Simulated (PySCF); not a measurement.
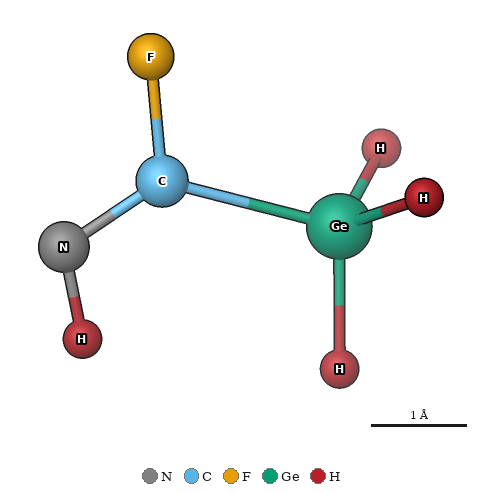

Fig. 1: The structure (ball-and-stick view, seen at a tilt). Sticks mark near contacts. Bond lengths as drawn: C–F 1.35 Å, C–Ge 1.98 Å, C–N 1.25 Å, Ge–H 1.53 Å and H–N 1.02 Å.

# Property calculation, with input and output: CH4FGeN

- system: CH4FGeN
- method: wB97X-V/ANO-RCC-VDZP, RKS, sfX2C (PySCF 2.14.0)

The geometry comes from this level: PBE0-D4/def2-TZVP.

Input (input.py)
```python
import numpy
from pyscf import gto, scf, dft, lo

molecule = gto.M(
    atom='''
N      1.895900     0.222300    -0.348500
C      0.908100     0.027300     0.385600
F      1.137400    -0.127100     1.702400
Ge    -1.019900    -0.103800    -0.035500
H      1.617200     0.325400    -1.319900
H     -1.766200     1.006900     0.710300
H     -1.149700     0.071600    -1.553900
H     -1.530700    -1.479600     0.403700
''',
    max_memory=1860,
    charge=0,
    basis='ano-rcc-vdzp',
    verbose=3,
)

mf = dft.RKS(molecule)
mf.xc = 'wb97x-v'
mf = mf.x2c()
mf.conv_tol = 1e-10
mf.nlcgrids.level = 1
mf.grids.level = 4
mf.kernel()
if not mf.converged:
    mf = mf.newton().run(mf.mo_coeff, mf.mo_occ)

etot = mf.e_tot
print('Final energy', etot)
mf.analyze()
quad = mf.quad_moment()
occ = mf.mo_coeff[:, mf.mo_occ > 0]
iaos = lo.vec_lowdin(lo.iao.iao(molecule, occ), mf.get_ovlp())
c = iaos.T @ mf.get_ovlp() @ occ
pop_iao, q_iao = scf.hf.mulliken_pop(lo.iao.reference_mol(molecule), (c * mf.mo_occ[mf.mo_occ > 0]) @ c.T, numpy.eye(c.shape[0]), verbose=0)
print('IAO charges', numpy.round(q_iao, 4))
```

Run on 1 thread of Arm Neoverse V1, 24 GiB of memory available, shared host.

Command:
```bash
OMP_NUM_THREADS=1 python input.py
```

The program's output
```
converged SCF energy = -2293.85473025224
Final energy -2293.854730252239
**** MO energy ****
MO #1   energy= -403.939048582784  occ= 2
MO #2   energy= -51.0416119560727  occ= 2
MO #3   energy= -44.5866451258257  occ= 2
MO #4   energy= -44.5861660425416  occ= 2
MO #5   energy= -44.5861174514465  occ= 2
MO #6   energy= -24.8004767128768  occ= 2
MO #7   energy= -14.4246674876183  occ= 2
MO #8   energy= -10.4050250252363  occ= 2
MO #9   energy= -6.52774951132528  occ= 2
MO #10  energy= -4.54346719001814  occ= 2
MO #11  energy= -4.54203427113225  occ= 2
MO #12  energy= -4.54175546231904  occ= 2
MO #13  energy= -1.37028734329439  occ= 2
MO #14  energy= -1.29941793648569  occ= 2
MO #15  energy= -1.29844903792984  occ= 2
MO #16  energy= -1.2980861772558   occ= 2
MO #17  energy= -1.29560529681893  occ= 2
MO #18  energy= -1.29543606961446  occ= 2
MO #19  energy= -1.05577616205273  occ= 2
MO #20  energy= -0.768827499714424 occ= 2
MO #21  energy= -0.718757879138537 occ= 2
MO #22  energy= -0.632329818410831 occ= 2
MO #23  energy= -0.5964219544659   occ= 2
MO #24  energy= -0.579544949114244 occ= 2
MO #25  energy= -0.500728498850288 occ= 2
MO #26  energy= -0.472990191147125 occ= 2
MO #27  energy= -0.463951066638864 occ= 2
MO #28  energy= -0.426694040602551 occ= 2
MO #29  energy= -0.388266771696042 occ= 2
MO #30  energy= 0.0583428114916948 occ= 0
MO #31  energy= 0.0700664827960891 occ= 0
MO #32  energy= 0.107672338369664  occ= 0
MO #33  energy= 0.131722809218768  occ= 0
MO #34  energy= 0.14263604535519   occ= 0
MO #35  energy= 0.169805204232242  occ= 0
MO #36  energy= 0.25664518007449   occ= 0
MO #37  energy= 0.319376222982002  occ= 0
MO #38  energy= 0.328798092014103  occ= 0
MO #39  energy= 0.367993652103717  occ= 0
MO #40  energy= 0.427896500216343  occ= 0
MO #41  energy= 0.49704521876058   occ= 0
MO #42  energy= 0.547021843331365  occ= 0
MO #43  energy= 0.547732879002393  occ= 0
MO #44  energy= 0.586120863351804  occ= 0
MO #45  energy= 0.617989530472143  occ= 0
MO #46  energy= 0.653720555475262  occ= 0
MO #47  energy= 0.689117116496754  occ= 0
MO #48  energy= 0.715409600347138  occ= 0
MO #49  energy= 0.745544783816583  occ= 0
MO #50  energy= 0.784974841600469  occ= 0
MO #51  energy= 0.814129881825195  occ= 0
MO #52  energy= 0.861210287110788  occ= 0
MO #53  energy= 0.904585387902234  occ= 0
MO #54  energy= 0.94010782652844   occ= 0
MO #55  energy= 0.952899672465229  occ= 0
MO #56  energy= 0.981379094082361  occ= 0
MO #57  energy= 0.991324321087543  occ= 0
MO #58  energy= 1.00706460383046   occ= 0
MO #59  energy= 1.16233183974846   occ= 0
MO #60  energy= 1.19302957065586   occ= 0
MO #61  energy= 1.27432800441567   occ= 0
MO #62  energy= 1.27967908527625   occ= 0
MO #63  energy= 1.30144799473148   occ= 0
MO #64  energy= 1.32867696804942   occ= 0
MO #65  energy= 1.40291266497379   occ= 0
MO #66  energy= 1.4725163239198    occ= 0
MO #67  energy= 1.50699432296086   occ= 0
MO #68  energy= 1.5086587595637    occ= 0
MO #69  energy= 1.62166667264625   occ= 0
MO #70  energy= 1.74002881188557   occ= 0
MO #71  energy= 1.82399017938218   occ= 0
MO #72  energy= 1.95729753768109   occ= 0
MO #73  energy= 2.19104596248085   occ= 0
MO #74  energy= 2.26123869776782   occ= 0
MO #75  energy= 2.38996669532505   occ= 0
MO #76  energy= 2.41644048576014   occ= 0
MO #77  energy= 2.51909836706273   occ= 0
MO #78  energy= 2.52093648276235   occ= 0
MO #79  energy= 2.72595087507116   occ= 0
MO #80  energy= 2.74982898301147   occ= 0
MO #81  energy= 2.79072534752122   occ= 0
MO #82  energy= 2.98184891953781   occ= 0
MO #83  energy= 3.0996607584546    occ= 0
MO #84  energy= 3.13365127577663   occ= 0
MO #85  energy= 3.20842953725972   occ= 0
MO #86  energy= 3.24002225899038   occ= 0
MO #87  energy= 3.42440058417154   occ= 0
MO #88  energy= 3.47094876246951   occ= 0
MO #89  energy= 3.66371476460646   occ= 0
 ** Mulliken atomic charges  **
charge of    0N =     -0.38397
charge of    1C =      0.23941
charge of    2F =     -0.26577
charge of    3Ge =      0.27621
charge of    4H =      0.23101
charge of    5H =     -0.02720
charge of    6H =     -0.04256
charge of    7H =     -0.02713
Dipole moment(X, Y, Z, Debye): -2.60157, -0.01077, -1.80824
Traceless quadrupole moment (Debye*A):

IAO charges [-0.4339  0.2344 -0.2809  0.4065  0.2646 -0.058  -0.0747 -0.0579]
```

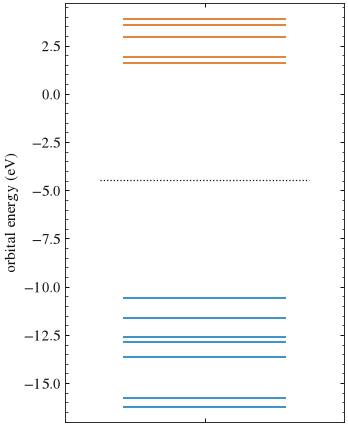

Fig. 2: Orbital energies near the frontier; the dotted line parts filled from empty levels, and levels within 0.02 eV of each other stand side by side. Highest filled −10.57 eV, lowest empty 1.59 eV, 12.16 eV apart.

Results in brief

- outcome: converged
- total energy: −2293.854730 hartree
- basis functions: 89
- HOMO: −10.57 eV
- LUMO: 1.59 eV
- dipole moment: 3.17 D
- wall time: 5.5 min
- peak memory: 0.47 GiB
